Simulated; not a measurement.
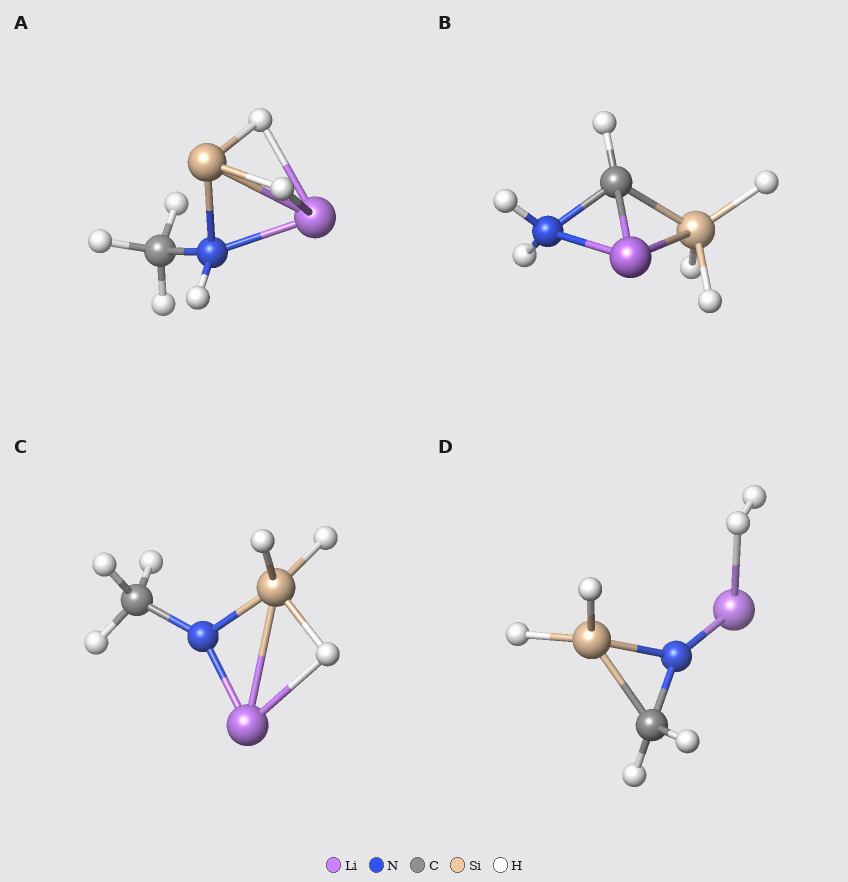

4 stationary structures of one formula. Geometries: PBE0-D4/def2-TZVP. Electronic energies: RHF-CCSD(T) (frozen core)/def2-TZVPP, without zero-point energy. No frequency run is at hand to confirm each as a minimum. Each is one conformer, not always the lowest.

> Rank them by energy, lowest first.

C is lowest; A lies 5.8 kcal/mol above it, B lies 25.9 kcal/mol above it, D lies 46.0 kcal/mol above it.

Run times: 4 timed runs behind this (CCSD(T)/def2-TZVPP; inputs of 10 atoms) took 70 to 91 s of wall time each, on 2 threads of Arm Neoverse V2 or Intel Xeon Platinum 8175M. The hosts were shared, and the program was a development build.
